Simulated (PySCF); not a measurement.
Geometry relaxation of CH7NO

- system: CH7NO, SMILES O.CN
- method: PBE0-D3(BJ)/def2-SVPD geometry optimisation, gas phase (PySCF 2.14.0)

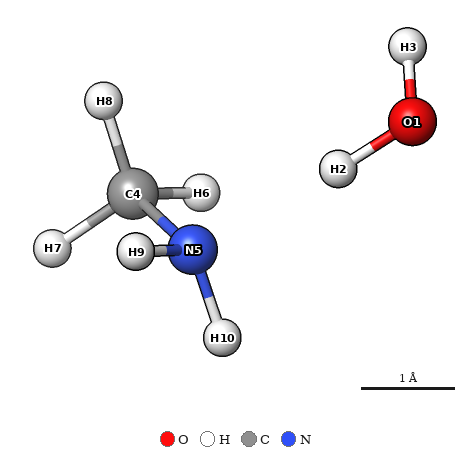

Fig. 1: The starting structure (ball-and-stick view, seen at a tilt; atoms are numbered from 1 in the order of the input). Bond lengths as drawn: C–H 1.08 to 1.10 Å, C–N 1.48 Å, H–N 0.99 to 1.02 Å and H–O 0.92 to 0.97 Å.

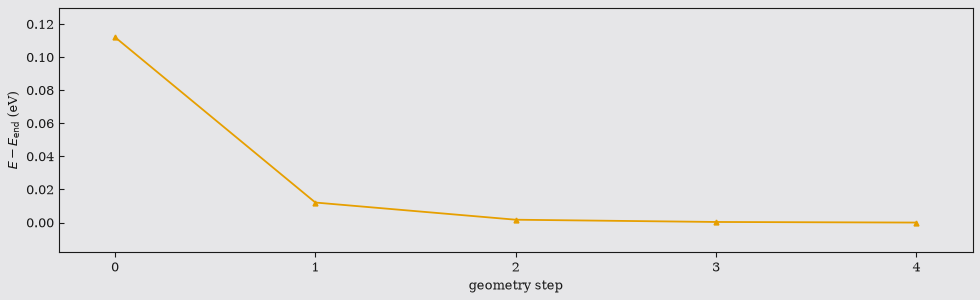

Fig. 2: Progress of the relaxation, step by step (steps are counted from 0).

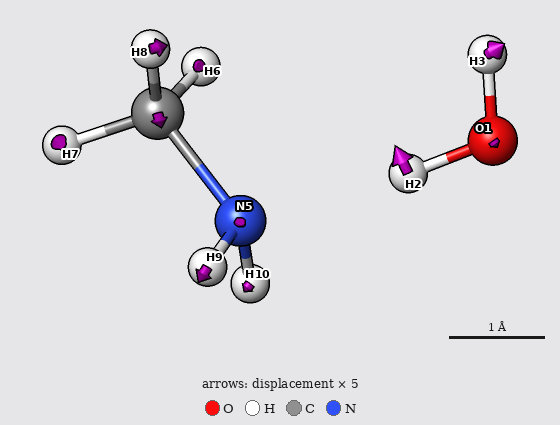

Fig. 3: The starting structure with the displacements as pink arrows, magnified 5 times (ball-and-stick view, seen at a tilt). The two geometries are laid on each other by the best rigid fit. The energy falls by 0.112 eV in 4 geometry steps. Largest force component: 2.7 eV/Å at the start, 0.0092 eV/Å at the end. The largest move after the best rigid fit is that of H2, 0.067 Å. Largest moves by element: H 0.067 Å, C 0.035 Å, O 0.019 Å, N 0.018 Å. Distances before and after: O1–H3 0.917 → 0.959 Å, C4–N5 1.478 → 1.454 Å, N5–H9 0.993 → 1.015 Å, C4–H6 1.081 → 1.098 Å. Among the angles that change: H6–C4–H8 110.9° → 107.2°, H2–O1–H3 108.6° → 105.5°, N5–C4–H7 111.9° → 114.5°. (Atoms are counted from 1 in the order of the input.)

The input and output of the run follow.

**Input file**
```
{"job": {"xc": "PBE0", "basis": "def2-SVPD", "d3": "d3bj", "grid": 2, "kind": "geom", "shake": 0.01}, "charge": 0, "multiplicity": 1, "parts": [{"atoms": "0-2", "charge": 0, "multiplicity": 1}, {"atoms": "3-9", "charge": 0, "multiplicity": 1}]}
O     -0.287293     0.510254     0.311224
H     -0.513971    -0.165243    -0.346912
H      0.623325     0.522517     0.417070
C      0.372374    -2.441500    -1.737092
N     -0.786154    -1.536147    -1.587845
H      0.601515    -2.832274    -0.755408
H      0.147178    -3.291244    -2.403242
H      1.205190    -1.882466    -2.131726
H     -1.040398    -1.118277    -2.452200
H     -1.597022    -2.026422    -1.210433
```

The first line tells a small driver script what to run in PySCF; the rest is the geometry in Å.

Launch command:
```bash
OMP_NUM_THREADS=1 python <driver script> task.json out
```

**Output**
```
step   0  E = -171.98667849  max force = 0.052839
step   1  E = -171.99035334  max force = 0.003821
step   2  E = -171.99073511  max force = 0.001744
step   3  E = -171.99078522  max force = 0.000978
step   4  E = -171.99079829  max force = 0.000179
optimisation converged
```

**Trajectory as extended XYZ (Å, eV, eV/Å), 5 frames, from step=0 to step=4**
```
10
Properties=species:S:1:pos:R:3:forces:R:3 step=0 energy=-4679.99590
O    -0.2873    0.5102    0.3112   -2.7171   0.4755   0.1681
H    -0.5140   -0.1652   -0.3469    0.2114  -0.3753  -0.3350
H     0.6233    0.5225    0.4171    2.5928  -0.0758   0.1949
C     0.3724   -2.4415   -1.7371   -1.6576   0.1722  -0.1680
N    -0.7862   -1.5361   -1.5878    0.6017  -0.7173   0.9759
H     0.6015   -2.8323   -0.7554    0.3777  -0.1936   0.4568
H     0.1472   -3.2912   -2.4032    0.1891  -0.0202  -0.0386
H     1.2052   -1.8825   -2.1317    0.5891   0.2730  -0.1531
H    -1.0404   -1.1183   -2.4522   -0.3503   0.3703  -0.9091
H    -1.5970   -2.0264   -1.2104    0.1633   0.0913  -0.1919
10
Properties=species:S:1:pos:R:3:forces:R:3 step=1 energy=-4680.09590
O    -0.1708    0.5128    0.2811    0.0069  -0.1448  -0.1328
H    -0.3406   -0.1928   -0.3819   -0.1965   0.1153   0.0866
H     0.7808    0.5382    0.3897    0.0836   0.0348   0.0369
C     0.1179   -2.4723   -1.7463    0.1797  -0.0800  -0.0073
N    -0.9723   -1.5326   -1.5756   -0.0340   0.1155  -0.0393
H     0.4032   -2.8819   -0.7657   -0.0111   0.0192  -0.0530
H    -0.1011   -3.3200   -2.4179   -0.0057  -0.0106  -0.0138
H     0.9977   -1.9422   -2.1443   -0.0664  -0.0605   0.0236
H    -1.2594   -1.1223   -2.4602    0.0390   0.0013   0.0507
H    -1.7941   -1.9766   -1.1784    0.0045   0.0098   0.0485
10
Properties=species:S:1:pos:R:3:forces:R:3 step=2 energy=-4680.10628
O    -0.1703    0.5205    0.2874   -0.0631   0.0544   0.0440
H    -0.4119   -0.1693   -0.3675    0.0897  -0.0047   0.0028
H     0.7862    0.5103    0.3633   -0.0355  -0.0565  -0.0574
C     0.1351   -2.4847   -1.7522    0.0595   0.0027   0.0264
N    -0.9362   -1.5218   -1.5658   -0.0703   0.0282   0.0004
H     0.4209   -2.8998   -0.7759    0.0052  -0.0075  -0.0118
H    -0.1054   -3.3266   -2.4242   -0.0324   0.0126  -0.0036
H     1.0180   -1.9699   -2.1559    0.0014  -0.0202  -0.0064
H    -1.2262   -1.1030   -2.4445    0.0221  -0.0025   0.0071
H    -1.7615   -1.9497   -1.1564    0.0235  -0.0066  -0.0013
10
Properties=species:S:1:pos:R:3:forces:R:3 step=3 energy=-4680.10765
O    -0.1766    0.5212    0.2868   -0.0216   0.0503   0.0418
H    -0.4104   -0.1699   -0.3684    0.0164  -0.0286  -0.0220
H     0.7799    0.5066    0.3581   -0.0005  -0.0139  -0.0153
C     0.1381   -2.4846   -1.7509    0.0071  -0.0092  -0.0016
N    -0.9292   -1.5167   -1.5596   -0.0114   0.0006   0.0039
H     0.4258   -2.9051   -0.7779   -0.0004  -0.0041   0.0005
H    -0.1148   -3.3219   -2.4242   -0.0075   0.0021   0.0014
H     1.0227   -1.9768   -2.1587    0.0020  -0.0008  -0.0083
H    -1.2182   -1.0968   -2.4378    0.0081   0.0032   0.0000
H    -1.7541   -1.9452   -1.1505    0.0078   0.0004  -0.0004
10
Properties=species:S:1:pos:R:3:forces:R:3 step=4 energy=-4680.10800
O    -0.1809    0.5250    0.2889   -0.0062   0.0068   0.0034
H    -0.4108   -0.1688   -0.3660   -0.0053  -0.0069  -0.0043
H     0.7758    0.5080    0.3563    0.0089   0.0092   0.0069
C     0.1398   -2.4890   -1.7533   -0.0063  -0.0011  -0.0047
N    -0.9225   -1.5160   -1.5573    0.0086  -0.0043   0.0062
H     0.4286   -2.9125   -0.7820    0.0012  -0.0026  -0.0004
H    -0.1217   -3.3234   -2.4267    0.0000  -0.0042   0.0001
H     1.0252   -1.9855   -2.1647    0.0007  -0.0020  -0.0048
H    -1.2106   -1.0931   -2.4343    0.0006   0.0033  -0.0005
H    -1.7479   -1.9424   -1.1474   -0.0024   0.0019  -0.0020
```

**Key numbers**

```tsv
quantity	value
outcome	converged
total energy	−171.990798 hartree
dipole moment	3.72 D
point group	C1
hardware	1 CPU thread, shared host
wall time	12 s
peak memory	0.54 GiB
```

Hardware: one thread of AMD EPYC 9R45. The machine was shared with other jobs.
